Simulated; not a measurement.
# What density does to amorphous Ga₂O₃

Eight cells of 80 atoms were melted with the machine-learned potential MACE-MP-0b2 and cooled within 2.7 ps, then relaxed with PBE at fixed density. Neighbours are counted within 2.6 Å of Ga in all cells; bars show the error that counting so few atoms brings.

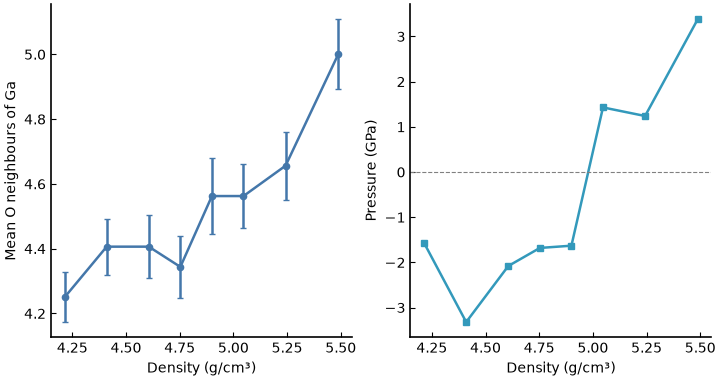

The mean number of O neighbours of a Ga atom rises from 4.25 at 4.214 g/cm³ to 5.00 at 5.488 g/cm³. The pressures scatter, since each density comes from a melt of its own.

Unless a measurement is named, the values are calculated.

Run times and hardware (relaxation of atoms, PBE, Ga2O3, 80 atoms, k-mesh 1×1×1, cutoff 420 eV), on shared hosts:

| hardware | runs | wall time |
| --- | --- | --- |
| 4 threads of Arm Neoverse V1 | 5 | 62 s to 1.9 min each |
| 4 threads of Arm Neoverse V2 | 3 | 71 s to 2.1 min each |
